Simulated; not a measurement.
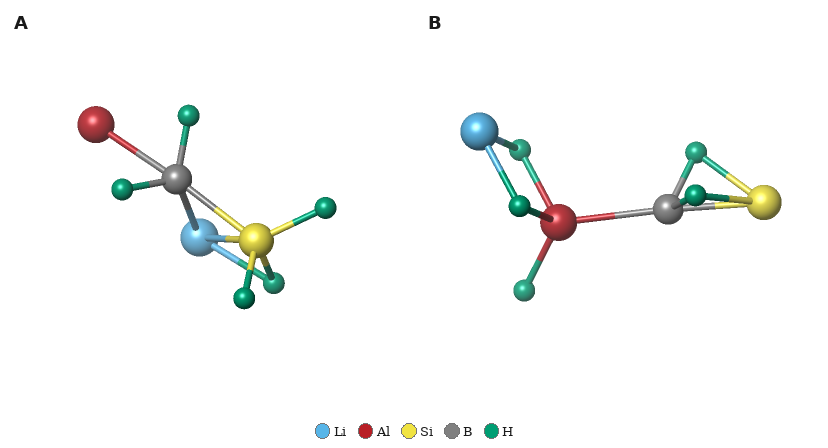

2 stationary structures of one formula. Geometries: PBE0-D4/def2-TZVP. Electronic energies: PBE0-D4/def2-TZVP, without zero-point energy. No frequency run is at hand to confirm each as a minimum. Each is one conformer, not always the lowest.

Which structure is the most stable?

A is lowest; B lies 115.7 kJ/mol above it.

Give E(B) − E(A) in kJ/mol at these levels too: r2SCAN-D4/def2-TZVPP; B3LYP-D4/def2-TZVPP; RHF-CCSD(T) (frozen core)/def2-TZVPP; PBE-D4/def2-TZVPP; PBE0-D4/def2-TZVPP; PBE0-D4/def2-TZVP; ωB97M-V/def2-TZVPP.

| level | E(B) − E(A) (kJ/mol) |
| --- | --- |
| r2SCAN-D4/def2-TZVPP | +106.0 |
| B3LYP-D4/def2-TZVPP | +104.4 |
| RHF-CCSD(T) (frozen core)/def2-TZVPP | +102.0 |
| PBE-D4/def2-TZVPP | +112.9 |
| PBE0-D4/def2-TZVPP | +115.0 |
| PBE0-D4/def2-TZVP | +115.7 |
| ωB97M-V/def2-TZVPP | +101.6 |

Cost: 14 timed runs behind this (inputs of 9 atoms) took 2.7 to 43 s of wall time each (median 5.8 s), on 2 threads of Arm Neoverse V1. The hosts were shared, so the times are rough. The program was a development build.
